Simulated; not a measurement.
CH6GaNS

The calculation's input:

```
crystal:
  periodic: [false, false, false]
  atoms:
    - {symbol: Ga, position_ang: [-0.990641, 0.104061, -0.008105]}
    - {symbol: N, position_ang: [0.665491, -0.250827, -1.413028]}
    - {symbol: S, position_ang: [-2.586713, 0.106561, -1.298350]}
    - {symbol: H, position_ang: [0.086464, -0.299899, -2.249485]}
    - {symbol: C, position_ang: [-0.060712, 0.224300, 1.703385]}
    - {symbol: H, position_ang: [1.341137, 0.497523, -1.526965]}
    - {symbol: H, position_ang: [1.174818, -1.122992, -1.316116]}
    - {symbol: H, position_ang: [0.475525, -0.704565, 1.910529]}
    - {symbol: H, position_ang: [-0.769525, 0.404389, 2.511808]}
    - {symbol: H, position_ang: [0.664057, 1.041348, 1.686429]}
basis:
  gaussian: {orbitals: def2-TZVPP}
hamiltonian: {xc: pbe0, dispersion: d4}
output: {orbitals: {seedname: orbitals}}
```

Launched as:

```sh
dft run in.yaml --threads 4 --pin off --events-out ev --progress --plain --max-ram 9574MiB
```

The product side of a reaction path; geometry: PBE0-D4/def2-TZVP; a saddle point, not a minimum.

All numbers below come from RKS PBE0-D4/def2-TZVPP.

Q: Predict the electron density and electron localisation function between the atoms.

A: C–Ga (1.95 Å): the density is about 0.81 e/Å³ at the midpoint; the ELF peaks at about 0.90 in the valence shell of C, 0.7 Å from its nucleus, and is about 0.60 at the midpoint.
Ga–S (2.05 Å): the density is about 0.85 e/Å³ at the midpoint; the ELF peaks at about 0.75 in the valence shell of S, 0.9 Å from its nucleus, and is about 0.60 at the midpoint.
Ga–N (2.20 Å): ρ is about 0.42 e/Å³ halfway; the ELF peaks at about 0.95 in the valence shell of N, 0.6 Å from its nucleus, and is about 0.35 at the midpoint.
N–H (1.02 Å): the density is about 3 e/Å³ at the midpoint; the ELF climbs to about 1 towards the hydrogen, as it does in any bond to H: a covalent bond by its length.

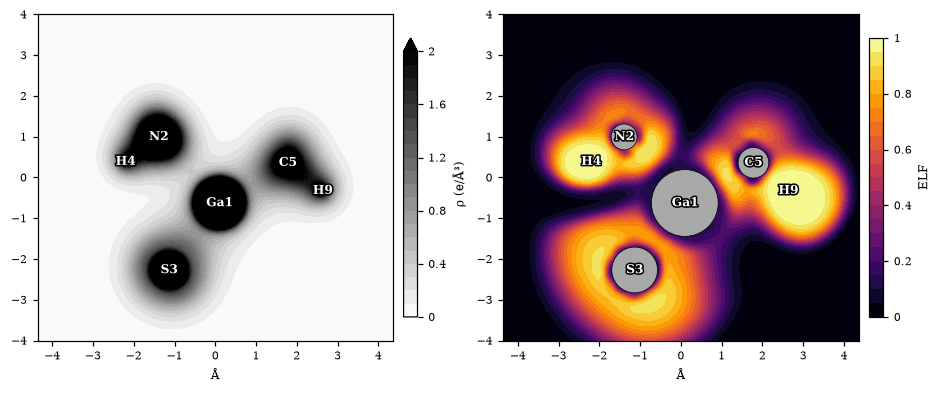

Computed electron density and electron localisation function on the plane of atoms Ga1, C5 and H9, in this order. Grey discs cover the atomic cores in the ELF map. 

The PBE0-D4/def2-TZVPP run behind this (10 atoms in its input) took 7 s of wall time on 4 threads of Intel Xeon at 2.5 GHz. The host was shared, and the program was a development build.
